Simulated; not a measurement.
**Geometry relaxation, with input and output: MoO₃ (charge +1)**

The run: geometry relaxation of MoO₃, charge +1, multiplicity 2. Method and program: HF/STO-3G, UHF.

The geometry was optimised with HF/STO-3G. Figures and captions count atoms from 1; the log counts them from 0 in places.

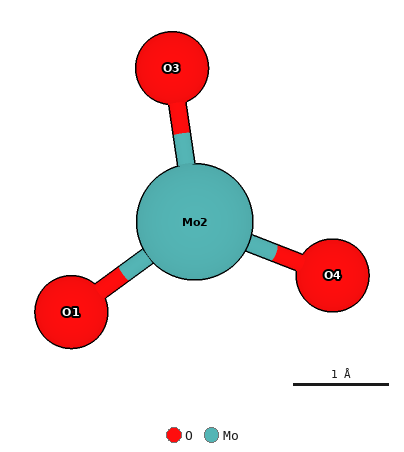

*The input geometry (ball-and-stick view, seen on its broad side; atoms are numbered from 1 in the order of the input). Sticks mark near contacts.*

Bond lengths as drawn: Mo–O 1.64 Å.

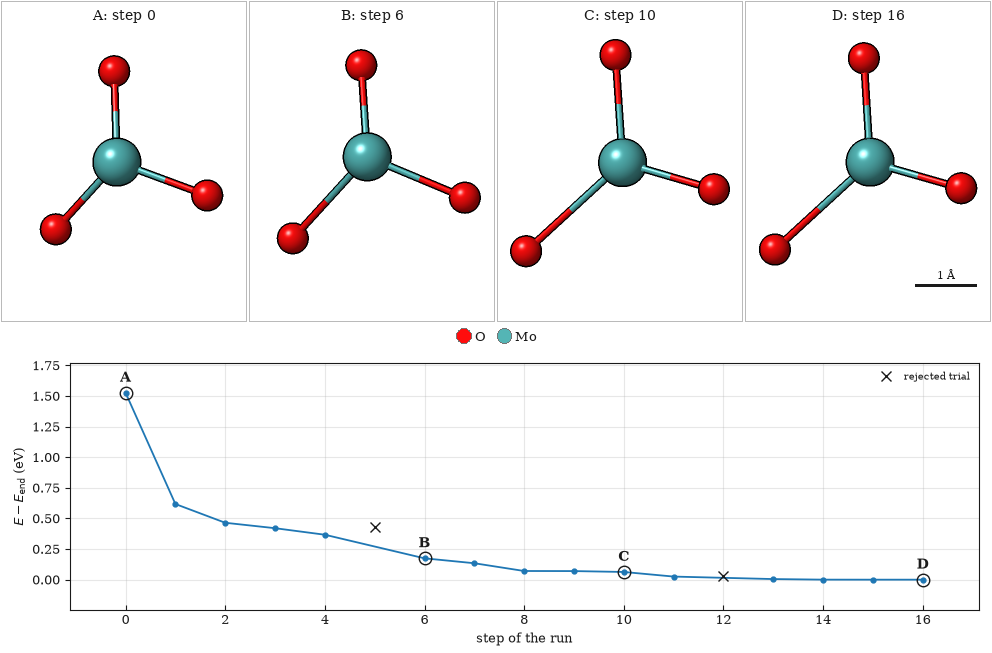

*Frames of the relaxation (ball-and-stick view, seen at a tilt) above the curves, on which the letters mark them (the first geometry is step 0 here and step 1 in the log).*

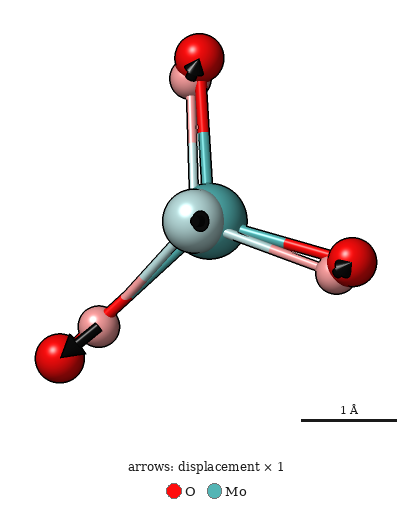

*Start (faint) and end (solid) with the displacements as black arrows, at true length (ball-and-stick view, seen at a tilt). The two geometries are laid on each other by the best rigid fit.*

The largest move after the best rigid fit is that of O1, 0.53 Å. By element the largest moves are O 0.53 Å, Mo 0.27 Å. Distances before and after: O1–Mo2 1.644 → 2.194 Å, Mo2–O3 1.644 → 1.753 Å. Among the angles that change: O1–Mo2–O3 115.7° → 123.8°, O3–Mo2–O4 115.7° → 112.3°. Over 16 geometry steps the energy falls by 1.527 eV. The largest force component goes from 6.4 to 0.0019 eV/Å. The line search rejected the trial steps at points 5, 12 (counted from 0) and went back. (Atoms are counted from 1 in the order of the input.)

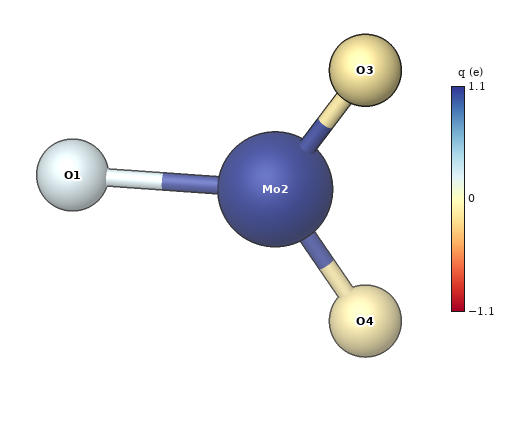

*Mulliken charges, as the colour of each atom (ball-and-stick view, seen at a tilt; atoms are numbered from 1 in the order of the input).*

By element: O −0.14 to +0.22 and Mo +1.05 e.

These pictures come from the run below.

### Input
```yaml
basis:
  gaussian: {orbitals: STO-3G}
crystal:
  periodic: [false, false, false]
  atoms:
    - symbol: O
      position_ang: [-0.988331, -0.188837, 1.241610]
    - symbol: Mo
      position_ang: [-0.083445, -0.220959, -0.130120]
    - symbol: O
      position_ang: [1.491748, -0.647571, 0.065491]
    - symbol: O
      position_ang: [-0.364272, 0.997066, -1.197381]
magnetization: {spin_polarized: true, initial_magnetization: 1}
total_charge: 1
hamiltonian: {xc: hf}
relax: {}
```

Command:
```bash
dft run input.yaml --threads 1 --pin off --max-ram 3480MiB --events-out events.jsonl --progress --plain --runs-dir runs
```

### The program's output
```
The last accepted step is kept in runs//last_step.txt (removed where the run ends without a failure and the disk answers)
Functional definition: HF
  name "HF"
  exchange = exact_x
  correlation = 0
586 factors; integrals over basis functions are off by at most 3.4e-5 eV
mean field evaluation 1: about -113108.3873 eV, gradient 5.1e1 eV
mean field evaluation 2: about -113108.4266 eV, gradient 5.1e1 eV
mean field evaluation 4: about -113124.7208 eV, gradient 6.6e0 eV
mean field evaluation 8: about -113126.0193 eV, gradient 1.1e0 eV
mean field evaluation 16: about -113127.0521 eV, gradient 5.5e-1 eV
mean field evaluation 32: about -113127.0771 eV, gradient 2.8e-8 eV
mean field evaluation 64: about -112839.1855 eV, gradient 6.2e1 eV
mean field evaluation 96: about -113048.3594 eV, gradient 7.2e1 eV
mean field evaluation 128: about -113127.0068 eV, gradient 2.8e-2 eV
mean field evaluation 160: about -113125.7554 eV, gradient 1.5e-1 eV
mean field evaluation 192: about -113122.5965 eV, gradient 3.8e0 eV
mean field evaluation 224: about -113121.7328 eV, gradient 1.4e0 eV
mean field evaluation 256: about -113125.8233 eV, gradient 5.3e-4 eV
mean field evaluation 288: about -113127.0770 eV, gradient 3.3e-2 eV
mean field evaluation 320: about -113121.0994 eV, gradient 4.8e0 eV
mean field evaluation 352: about -113127.0814 eV, gradient 5.2e-2 eV
mean field evaluation 384: about -113121.2724 eV, gradient 1.4e1 eV
mean field evaluation 416: about -113124.1958 eV, gradient 1.3e1 eV
mean field evaluation 448: about -113123.9868 eV, gradient 3.6e0 eV
mean field evaluation 480: about -113119.6426 eV, gradient 1.8e1 eV
mean field evaluation 512: about -113125.7745 eV, gradient 9.7e-1 eV
mean field evaluation 544: about -113124.3275 eV, gradient 2.1e0 eV
mean field evaluation 576: about -113122.0471 eV, gradient 8.1e0 eV
mean field evaluation 608: about -113121.0635 eV, gradient 4.6e0 eV
mean field evaluation 640: about -113123.8634 eV, gradient 4.1e0 eV
mean field evaluation 672: about -113126.5345 eV, gradient 7.4e-1 eV
mean field -113127.07711227 eV, -4157.3434035891 hartree, gradient 8.1e-9 eV, S^2 2.024891; 13 other end points of the search recorded, 0 dependent functions left out
the calculation of the forces begins
reference -113127.07711227 eV, -4157.3434035891 hartree; 33, 32 occupied and 9, 10 virtual orbitals, 586 factors
relax step   1: F+E_penalty+E_count = -113127.07711227 eV  Δ(F+E_penalty+E_count) = +0.000e0 eV  max|allowed force component| = 6.402e0 eV/Å  Δτ_max = 0.0000 Å  (1802 SCF iters, accepted)
these checks for a lower state are left out or cut short: starts, cluster_reference, orbital_swaps, neighbouring_geometries, increment
586 factors; integrals over basis functions are off by at most 3.4e-5 eV
mean field evaluation 704: about -113127.9219 eV, gradient 2.9e-1 eV
mean field evaluation 736: about -113127.9857 eV, gradient 8.2e-9 eV
mean field -113127.98567172 eV, -4157.3767925330 hartree, gradient 1.4e-8 eV, S^2 2.390723; 2 other end points of the search recorded, 0 dependent functions left out
[... from here on the field's lines of each further geometry are left out, up to the last ...]
WARN: the results are in doubt because the forces break the atoms' symmetry
relax step   2: F+E_penalty+E_count = -113127.98567172 eV  Δ(F+E_penalty+E_count) = -9.086e-1 eV  max|allowed force component| = 1.903e0 eV/Å  Δτ_max = 0.0851 Å  (347 SCF iters, accepted)
relax step   3: F+E_penalty+E_count = -113128.13878294 eV  Δ(F+E_penalty+E_count) = -1.531e-1 eV  max|allowed force component| = 8.211e-1 eV/Å  Δτ_max = 0.0861 Å  (300 SCF iters, accepted)
relax step   4: F+E_penalty+E_count = -113128.18313749 eV  Δ(F+E_penalty+E_count) = -4.435e-2 eV  max|allowed force component| = 9.059e-1 eV/Å  Δτ_max = 0.0280 Å  (158 SCF iters, accepted)
relax step   5: F+E_penalty+E_count = -113128.23657496 eV  Δ(F+E_penalty+E_count) = -5.344e-2 eV  max|allowed force component| = 2.113e0 eV/Å  Δτ_max = 0.1955 Å  (95 SCF iters, accepted)
relax step   6: F+E_penalty+E_count = -113128.17135559 eV  Δ(F+E_penalty+E_count) = +6.522e-2 eV  max|allowed force component| = 1.339e0 eV/Å  Δτ_max = 0.1871 Å  (142 SCF iters, rejected (line search))
relax step   7: F+E_penalty+E_count = -113128.42918609 eV  Δ(F+E_penalty+E_count) = -1.926e-1 eV  max|allowed force component| = 4.987e-1 eV/Å  Δτ_max = 0.0935 Å  (92 SCF iters, accepted)
relax step   8: F+E_penalty+E_count = -113128.46935203 eV  Δ(F+E_penalty+E_count) = -4.017e-2 eV  max|allowed force component| = 4.717e-1 eV/Å  Δτ_max = 0.0974 Å  (84 SCF iters, accepted)
relax step   9: F+E_penalty+E_count = -113128.53275726 eV  Δ(F+E_penalty+E_count) = -6.341e-2 eV  max|allowed force component| = 8.425e-1 eV/Å  Δτ_max = 0.1463 Å  (102 SCF iters, accepted)
relax step  10: F+E_penalty+E_count = -113128.53341763 eV  Δ(F+E_penalty+E_count) = -6.604e-4 eV  max|allowed force component| = 1.492e0 eV/Å  Δτ_max = 0.1930 Å  (86 SCF iters, accepted)
relax step  11: F+E_penalty+E_count = -113128.54063796 eV  Δ(F+E_penalty+E_count) = -7.220e-3 eV  max|allowed force component| = 1.426e0 eV/Å  Δτ_max = 0.0179 Å  (73 SCF iters, accepted)
relax step  12: F+E_penalty+E_count = -113128.57826962 eV  Δ(F+E_penalty+E_count) = -3.763e-2 eV  max|allowed force component| = 4.445e-1 eV/Å  Δτ_max = 0.1944 Å  (77 SCF iters, accepted)
relax step  13: F+E_penalty+E_count = -113128.57399397 eV  Δ(F+E_penalty+E_count) = +4.276e-3 eV  max|allowed force component| = 8.660e-1 eV/Å  Δτ_max = 0.0956 Å  (74 SCF iters, rejected (line search))
relax step  14: F+E_penalty+E_count = -113128.59864314 eV  Δ(F+E_penalty+E_count) = -2.037e-2 eV  max|allowed force component| = 1.192e-1 eV/Å  Δτ_max = 0.0465 Å  (82 SCF iters, accepted)
relax step  15: F+E_penalty+E_count = -113128.60335966 eV  Δ(F+E_penalty+E_count) = -4.717e-3 eV  max|allowed force component| = 6.211e-2 eV/Å  Δτ_max = 0.0579 Å  (83 SCF iters, accepted)
relax step  16: F+E_penalty+E_count = -113128.60360063 eV  Δ(F+E_penalty+E_count) = -2.410e-4 eV  max|allowed force component| = 2.504e-2 eV/Å  Δτ_max = 0.0082 Å  (57 SCF iters, accepted)
the calculation of the forces begins
reference -113128.60361663 eV, -4157.3995015896 hartree; 33, 32 occupied and 9, 10 virtual orbitals, 586 factors
relax step  17: F+E_penalty+E_count = -113128.60361663 eV  Δ(F+E_penalty+E_count) = -1.600e-5 eV  max|allowed force component| = 1.931e-3 eV/Å  Δτ_max = 0.0008 Å  (66 SCF iters, accepted)
586 factors; integrals over basis functions are off by at most 3.7e-5 eV
mean field evaluation 960: about -113126.8213 eV, gradient 5.6e0 eV
mean field evaluation 992: about -112995.9998 eV, gradient 6.2e1 eV
mean field evaluation 1024: about -113093.1339 eV, gradient 5.4e1 eV
mean field evaluation 1056: about -113128.5153 eV, gradient 5.0e-1 eV
mean field evaluation 1088: about -113114.5205 eV, gradient 1.3e1 eV
mean field evaluation 1120: about -113122.8773 eV, gradient 3.0e0 eV
mean field evaluation 1152: about -113127.9372 eV, gradient 1.9e0 eV
mean field evaluation 1184: about -113128.4454 eV, gradient 5.0e-1 eV
mean field evaluation 1216: about -113128.6029 eV, gradient 9.4e-2 eV
mean field evaluation 1248: about -113124.7938 eV, gradient 9.0e0 eV
mean field evaluation 1280: about -113128.5572 eV, gradient 5.2e-1 eV
mean field evaluation 1312: about -113124.3575 eV, gradient 2.3e0 eV
mean field evaluation 1344: about -113122.2764 eV, gradient 2.7e0 eV
mean field evaluation 1376: about -113126.4288 eV, gradient 2.1e0 eV
mean field evaluation 1408: about -113123.3588 eV, gradient 1.8e-2 eV
mean field evaluation 1440: about -113122.3111 eV, gradient 6.4e0 eV
mean field evaluation 1472: about -113125.2276 eV, gradient 8.7e0 eV
mean field -113128.60361663 eV, -4157.3995015896 hartree, gradient 6.4e-6 eV, S^2 3.445393; 10 other end points of the search recorded, 0 dependent functions left out
the calculation of the forces begins
reference -113128.60361663 eV, -4157.3995015896 hartree; 33, 32 occupied and 9, 10 virtual orbitals, 586 factors
Total energy: -113128.60361663 eV, -4157.3995015896 hartree
Atom 0 at    -1.426987    -0.388768     1.523198 Å, force     0.000677     0.000146    -0.000687 eV/Å
Atom 1 at     0.054592    -0.004553    -0.048230 Å, force    -0.001933    -0.000114     0.001477 eV/Å
Atom 2 at     1.658019    -0.713785    -0.072956 Å, force     0.001331    -0.000558    -0.000047 eV/Å
Atom 3 at    -0.229924     1.046805    -1.422412 Å, force    -0.000075     0.000526    -0.000743 eV/Å
Dipole moment:    -0.608368    -0.157815     0.645273 e Å
```

### Trajectory as extended XYZ (Å, eV, eV/Å), 17 frames, from step=1 to step=17
```
4
Properties=species:S:1:pos:R:3:forces:R:3 step=1 energy=-113127.07711
O    -0.9883   -0.1888    1.2416   -3.7727   0.4688   5.3694
Mo   -0.0834   -0.2210   -0.1301   -2.1311  -1.9382  -3.7379
O     1.4917   -0.6476    0.0655    6.4024  -1.4132   0.5442
O    -0.3643    0.9971   -1.1974   -0.4986   2.8825  -2.1757
4
Properties=species:S:1:pos:R:3:forces:R:3 step=2 energy=-113127.98567
O    -1.0380   -0.1608    1.2928   -1.0419   0.2959   1.9032
Mo   -0.1147   -0.2898   -0.1693    0.0358  -1.6737  -1.2239
O     1.5678   -0.6428    0.0570    1.1590  -0.0704   0.2532
O    -0.3593    1.0331   -1.2009   -0.1529   1.4482  -0.9325
4
Properties=species:S:1:pos:R:3:forces:R:3 step=3 energy=-113128.13878
O    -1.0256   -0.1418    1.3133   -0.4164   0.0860   0.8211
Mo   -0.1451   -0.3560   -0.2152    0.6289  -0.6746  -0.4240
O     1.5706   -0.6170    0.0717   -0.0964  -0.0182   0.0486
O    -0.3442    1.0545   -1.1902   -0.1161   0.6068  -0.4457
4
Properties=species:S:1:pos:R:3:forces:R:3 step=4 energy=-113128.18314
O    -1.0199   -0.1490    1.3376   -0.5353   0.0900   0.9059
Mo   -0.1419   -0.3654   -0.2327    0.7136   0.0582  -0.8938
O     1.5633   -0.6183    0.0864    0.0235  -0.1902   0.0824
O    -0.3458    1.0724   -1.2117   -0.2018   0.0421  -0.0944
4
Properties=species:S:1:pos:R:3:forces:R:3 step=5 energy=-113128.23658
O    -1.0276   -0.2062    1.5056   -0.2135   0.0173   0.0114
Mo   -0.0730   -0.3559   -0.3289   -0.5714   2.1126  -1.2360
O     1.5509   -0.6761    0.1717    0.4869  -0.2052  -0.0274
O    -0.3946    1.1779   -1.3689    0.2981  -1.9247   1.2520
4
Properties=species:S:1:pos:R:3:forces:R:3 step=6 energy=-113128.17136 accepted=F
O    -1.0667   -0.1568    1.3364   -0.6664   0.1615   1.3387
Mo   -0.1084   -0.3090   -0.1871    0.9326  -0.5242  -1.3375
O     1.5999   -0.6552    0.0556   -0.1390   0.0111   0.1856
O    -0.3691    1.0607   -1.2253   -0.1272   0.3517  -0.1869
4
Properties=species:S:1:pos:R:3:forces:R:3 step=7 energy=-113128.42919
O    -1.1002   -0.1961    1.4835   -0.2766   0.0015   0.3031
Mo   -0.0597   -0.2894   -0.2715   -0.2349   0.4733  -0.4987
O     1.5967   -0.6840    0.0906    0.4189  -0.1075  -0.0267
O    -0.3811    1.1091   -1.3230    0.0926  -0.3672   0.2224
4
Properties=species:S:1:pos:R:3:forces:R:3 step=8 energy=-113128.46935
O    -1.1739   -0.2155    1.5443   -0.0461  -0.0482  -0.0569
Mo   -0.0237   -0.2266   -0.2578   -0.3840  -0.1040   0.4717
O     1.6339   -0.7115    0.0497    0.2578   0.0500  -0.2019
O    -0.3807    1.0933   -1.3565    0.1723   0.1022  -0.2129
4
Properties=species:S:1:pos:R:3:forces:R:3 step=9 energy=-113128.53276
O    -1.2875   -0.2498    1.6013    0.0520  -0.0510  -0.1598
Mo    0.0086   -0.1218   -0.1609    0.6110  -0.1990   0.5144
O     1.6895   -0.7399   -0.0519   -0.8425   0.3666  -0.2741
O    -0.3550    1.0513   -1.4089    0.1795  -0.1165  -0.0805
4
Properties=species:S:1:pos:R:3:forces:R:3 step=10 energy=-113128.53342
O    -1.3648   -0.3005    1.6274    0.1620   0.0447  -0.1675
Mo    0.0592    0.0152   -0.0347    1.1147  -0.2070  -0.8380
O     1.6918   -0.7681   -0.1435   -1.4920   0.7194   0.1366
O    -0.3306    0.9931   -1.4696    0.2153  -0.5571   0.8689
4
Properties=species:S:1:pos:R:3:forces:R:3 step=11 energy=-113128.54064
O    -1.3768   -0.3112    1.6195    0.1708   0.0473  -0.1771
Mo    0.0584    0.0141   -0.0347    1.0709  -0.2001  -0.7740
O     1.6909   -0.7618   -0.1391   -1.4259   0.6760   0.1348
O    -0.3169    0.9986   -1.4662    0.1841  -0.5232   0.8163
4
Properties=species:S:1:pos:R:3:forces:R:3 step=12 energy=-113128.57827
O    -1.4242   -0.3959    1.4510   -0.2278  -0.0624   0.2889
Mo    0.0986    0.0597    0.0018   -0.0950  -0.1567   0.2007
O     1.6496   -0.7444   -0.0727    0.3283  -0.0939  -0.0451
O    -0.2683    1.0203   -1.4005   -0.0056   0.3130  -0.4445
4
Properties=species:S:1:pos:R:3:forces:R:3 step=13 energy=-113128.57399 accepted=F
O    -1.4683   -0.3947    1.5358    0.3978   0.1088  -0.3612
Mo    0.0949    0.0252   -0.0440   -0.8013  -0.2894   0.8660
O     1.6690   -0.7234   -0.0917    0.3695  -0.0936  -0.0888
O    -0.2399    1.0326   -1.4205    0.0340   0.2742  -0.4161
4
Properties=species:S:1:pos:R:3:forces:R:3 step=14 energy=-113128.59864
O    -1.4332   -0.3893    1.4962   -0.0374  -0.0061   0.0855
Mo    0.0807    0.0311   -0.0187   -0.0206  -0.1192   0.0331
O     1.6601   -0.7315   -0.0827    0.0356   0.0228  -0.0003
O    -0.2520    1.0294   -1.4152    0.0225   0.1025  -0.1182
4
Properties=species:S:1:pos:R:3:forces:R:3 step=15 energy=-113128.60336
O    -1.4314   -0.3835    1.5216    0.0281  -0.0031  -0.0206
Mo    0.0576   -0.0115   -0.0503   -0.0621   0.0241   0.0257
O     1.6640   -0.7131   -0.0743    0.0145  -0.0056  -0.0080
O    -0.2344    1.0479   -1.4174    0.0196  -0.0154   0.0029
4
Properties=species:S:1:pos:R:3:forces:R:3 step=16 energy=-113128.60360
O    -1.4265   -0.3882    1.5233   -0.0055  -0.0016   0.0064
Mo    0.0543   -0.0045   -0.0475    0.0229   0.0056  -0.0250
O     1.6582   -0.7140   -0.0736   -0.0171   0.0055   0.0038
O    -0.2304    1.0464   -1.4226   -0.0004  -0.0095   0.0148
4
Properties=species:S:1:pos:R:3:forces:R:3 step=17 energy=-113128.60362
O    -1.4270   -0.3888    1.5232    0.0007   0.0001  -0.0007
Mo    0.0546   -0.0046   -0.0482   -0.0019  -0.0001   0.0015
O     1.6580   -0.7138   -0.0730    0.0013  -0.0006   0.0000
O    -0.2299    1.0468   -1.4224   -0.0001   0.0005  -0.0007
```

### Summary

- outcome: converged
- total energy: −4157.399502 hartree
- basis functions: 42
- largest force: 0.002 eV/Å
- ⟨S²⟩: 3.445
- SCF solution under orbital rotations: stable
- hardware: 1 thread of Intel Xeon (Sapphire Rapids), 16 GiB of memory available, shared host
- wall time: 77 s
- peak memory: 0.15 GiB

### Notes

⟨S²⟩ is 3.45 against 0.75 for a pure state: the solution is spin-contaminated.
